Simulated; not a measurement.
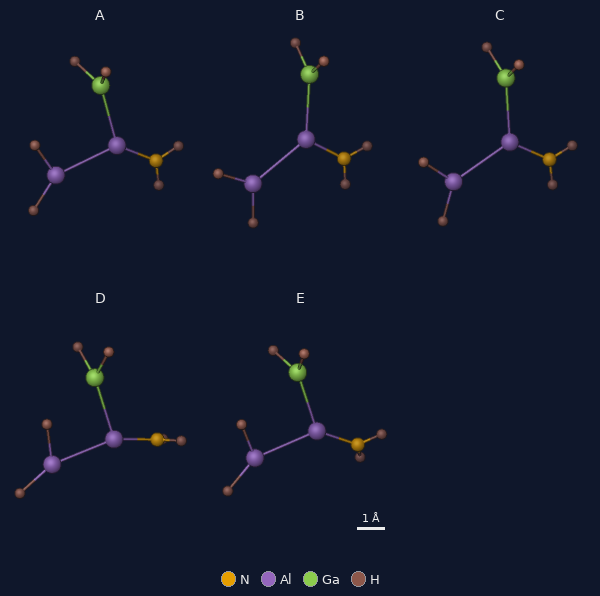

5 geometries from one relaxation of GaAl₂NH₆, in shuffled order. A ball-and-stick model, seen at a tilt.

The start comes from GFN2-xTB.

Theory: RKS PBE0-D4/def2-TZVP. Set-up: force threshold 0.005 eV/Å; at most 150 steps.

Q: Order the frames from highest to lowest energy.

A: D, E, A, C, B. They are steps 0, 4, 9, 14, 26, at +104.4 kJ/mol, +37.0 kJ/mol, +16.3 kJ/mol, +4.87 kJ/mol relative to the last. After 23 accepted moves (26 points after the start) the energy has fallen by 104.4 kJ/mol. Largest force component: 1 eV/Å at the start, 0.0044 eV/Å at the end. The line search rejected the trial steps at points 8, 18, 24 of the run, counted from 0. An H atom moves most after the best rigid fit: 1.62 Å. Largest moves by element: H 1.62 Å, Ga 0.94 Å, Al 0.72 Å, N 0.52 Å. Near-neighbour distances that change, for instance: Al–H 1.701 → 1.597 Å, Ga–H 1.673 → 1.584 Å, Al–Ga 2.595 → 2.526 Å, Al–Al 2.562 → 2.609 Å. Among the angles between lasting bonds that change: N–Al–Al 155.2° → 114.2°, Al–Al–H 83.0° → 122.7°, Al–Al–Ga 89.7° → 128.0°. Among other motions, groups turn about Al–N by about 70°. Cost: 96 s on 4 threads of Arm Neoverse V1, on a shared host.
